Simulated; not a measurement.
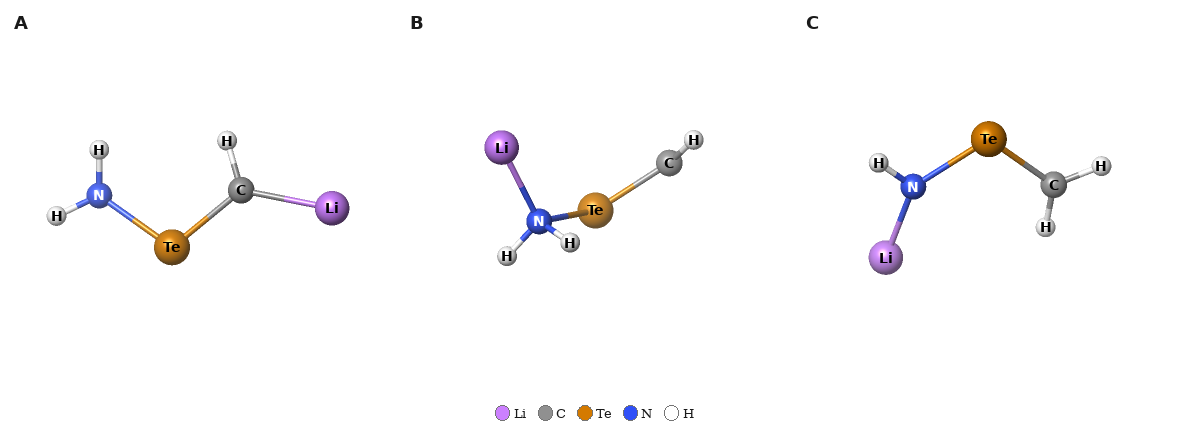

3 stationary structures of one formula. Charge +1, singlet. Geometries: PBE0-D4/def2-TZVP. Electronic energies: RHF-CCSD(T) (frozen core)/def2-TZVPP, without zero-point energy. No frequency run is at hand to confirm each as a minimum. Each is one conformer, not always the lowest.

Question: Rank them by energy, lowest first.

Answer: C is lowest (Cs); A lies 53.3 kJ/mol above it (C1), B lies 97.1 kJ/mol above it (C1).

Cost: 3 timed runs behind this (CCSD(T)/def2-TZVPP; inputs of 7 atoms) took 57 to 59 s of wall time each, on 2 threads of Arm Neoverse V2. The hosts were shared, so the times are rough. The program was a development build.
